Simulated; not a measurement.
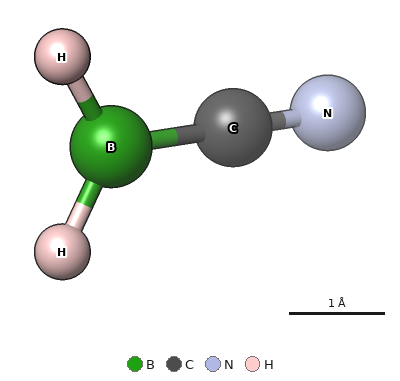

*The structure (ball-and-stick view, seen at a tilt).*

Bond lengths as drawn: B–C 1.52 Å, B–H 1.22 Å and C–N 1.18 Å.

Run report: CH2BN (charge −1), single-point calculation

System: CH2BN, charge −1, multiplicity 2.
Method: SVWN5/def2-TZVPP, UKS.

The geometry was optimised with B3LYP/def2-SVP.

### Input file
```yaml
crystal:
  periodic: [false, false, false]
  atoms:
    - symbol: B
      position_ang: [-0.216333, 0.435483, -0.337689]
    - symbol: C
      position_ang: [0.355711, -0.702611, 0.495074]
    - symbol: N
      position_ang: [0.799857, -1.586204, 1.141643]
    - symbol: H
      position_ang: [-0.759366, 0.194523, -1.404327]
    - symbol: H
      position_ang: [-0.130069, 1.585209, 0.063999]
basis:
  gaussian: {orbitals: def2-TZVPP}
total_charge: -1
magnetization: {spin_polarized: true, initial_magnetization: 1}
hamiltonian: {xc: {name: SVWN5}}
```

Hardware: 1 thread of Arm Neoverse V1, 112 GiB of memory available, shared host.

Run as:
```bash
dft run molecule.yaml --threads 1 --pin off --max-ram 3480MiB --events-out events.jsonl --progress --plain --runs-dir runs
```

### Log
```
Functional definition: SVWN5
  name "SVWN5"
  exchange = slater_x
  correlation = vwn5_c
622 factors; their error is unknown
mean field evaluation 1: about -3204.9193 eV, gradient 1.9e1 eV
mean field evaluation 2: about -3203.2554 eV, gradient 2.4e1 eV
mean field evaluation 4: about -3207.1805 eV, gradient 2.4e0 eV
mean field evaluation 8: about -3207.2110 eV, gradient 7.0e-2 eV
mean field evaluation 16: about -3207.2031 eV, gradient 7.6e-5 eV
mean field -3207.20309821 eV, -117.8625399391 hartree, gradient 7.6e-5 eV, S^2 0.752512; 0 other end points of the search recorded, 0 dependent functions left out
reference -3207.20313004 eV, -117.8625411088 hartree; 11, 10 occupied and 110, 111 virtual orbitals, 622 factors
Total energy: -3207.20313004 eV, -117.8625411088 hartree
```

### Results in brief

```json
{"quantity": "outcome", "value": "converged"}
{"quantity": "total energy", "value": "−117.862541 hartree"}
{"quantity": "basis functions", "value": "121"}
{"quantity": "⟨S²⟩", "value": "0.753"}
{"quantity": "SCF solution under orbital rotations", "value": "stable"}
{"quantity": "wall time", "value": "1.5 s"}
{"quantity": "peak memory", "value": "0.11 GiB"}
```
